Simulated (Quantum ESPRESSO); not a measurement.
# ZrO2 (001), fluorite: the electronic dielectric constant against in-plane strain

How does ε∞, from linear response (ph.x, fixed occupations, ions clamped), follow the in-plane strain? The symmetry of the cell is held, so distortions that would lower it, which this phase may prefer, aren't tested.

Calculated with Quantum ESPRESSO 7.5, PBEsol, GBRV 1.5 ultrasoft potentials, cutoff 680 eV, Fermi–Dirac smearing 0.02 eV, k-mesh 8×8×6, no spin polarisation, no spin-orbit coupling.

```
in-plane strain (%)  V (Å³/atom)   ε_xx   ε_yy   ε_zz   mean  gap (eV)
                 −3       10.310  5.721  5.721  6.032  5.824     2.986
                 −2       10.476  5.752  5.752  5.957  5.821     3.130
                 −1       10.646  5.792  5.792  5.894  5.826     3.246
                  0       10.819  5.839  5.839  5.842  5.840     3.335
                  2       11.174  5.953  5.953  5.772  5.893     2.922
                  3       11.357  6.020  6.020  5.753  5.931     2.723
```

**Question.** Give the mean ε∞ and the long-wavelength refractive index at x = 1, a row left out above (x is the first column).

Least squares with ε = e0 + e1 x + e2 x² gives e0 = 5.8400, e1 = 0.017896 and e2 = 0.004175. At x = 1 this is 5.862, so n = √ε = 2.421 as an average over directions. The run itself gives 5.862, so the estimate misses by 0.000, a rounding's worth.

Along the table the mean ε∞ doesn't follow the smallest gap simply. Semilocal functionals tend to give ε∞ too large, the k-mesh wasn't converged for it (a zone-centred mesh of this size overestimates it where the gap is small), and polar lattice vibrations add to the static constant, which isn't calculated here.

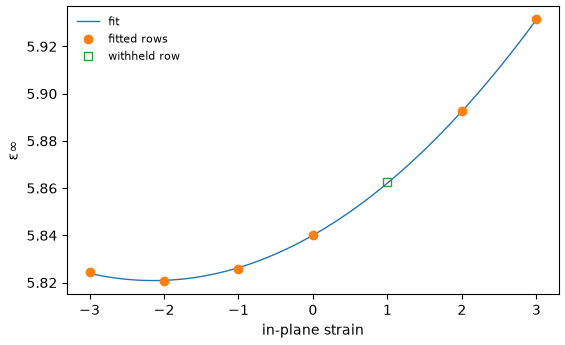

The fitted law, the rows behind it and the withheld row.

Wall times in the study that this comes from, which may hold more runs than are used here (Quantum ESPRESSO's pw.x, PBEsol, ZrO2, cutoff 680.3 eV), all on 8 MPI ranks of Arm Neoverse V1, shared host:

| run | atoms | k-mesh | runs | wall time |
| --- | --- | --- | --- | --- |
| cell relaxation | 3 | 9×9×9 | 1 | 6.6 s |
| cell relaxation, bands at fixed density and linear response | 6 | 8×8×6 | 7 | 2.8 to 3.4 min each |

[Logs are printed without paths, hosts, clocks, repeated set-up lines and the standing remarks that a program may print on its own settings, such as how far it seeks lower states.]
